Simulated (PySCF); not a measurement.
```xyz
15
charge 0, multiplicity 1
C    -1.2288    0.9027    0.1995
C    -1.3742   -0.4761   -0.4301
O    -0.2554   -0.7901   -1.2198
C     0.9400   -0.7479   -0.4826
C     1.1452    0.6235    0.1464
N     0.0086    1.0458    0.9460
H    -2.0868    1.1231    0.8549
H    -1.2342    1.6592   -0.6053
H    -1.5005   -1.2370    0.3717
H    -2.2576   -0.5306   -1.0852
H     0.9225   -1.5225    0.3158
H     1.7568   -1.0013   -1.1763
H     1.2903    1.3622   -0.6619
H     2.0590    0.6359    0.7622
H    -0.0385    0.4851    1.7959
```

Work out the structure from the coordinates.

The molecule is C₄H₉NO. Its SMILES string is `C1COCCN1`. Independent rings (smallest set): 1 of 6 members. Among its groups: ether, secondary amine. This geometry has Cs symmetry. Coordination: 4 C tetrahedral; 1 O bent; 1 N trigonal pyramidal.

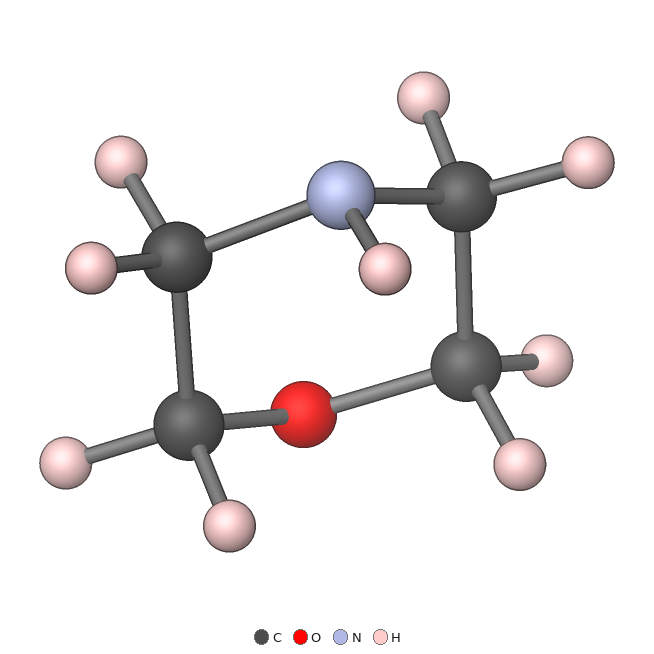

Source: calculation with PySCF.

Run time: the BHandHLYP/pcJ-1 indirect spin-spin coupling run behind this (15 atoms in its input) took 48 s of wall time on one thread (processor not recorded).
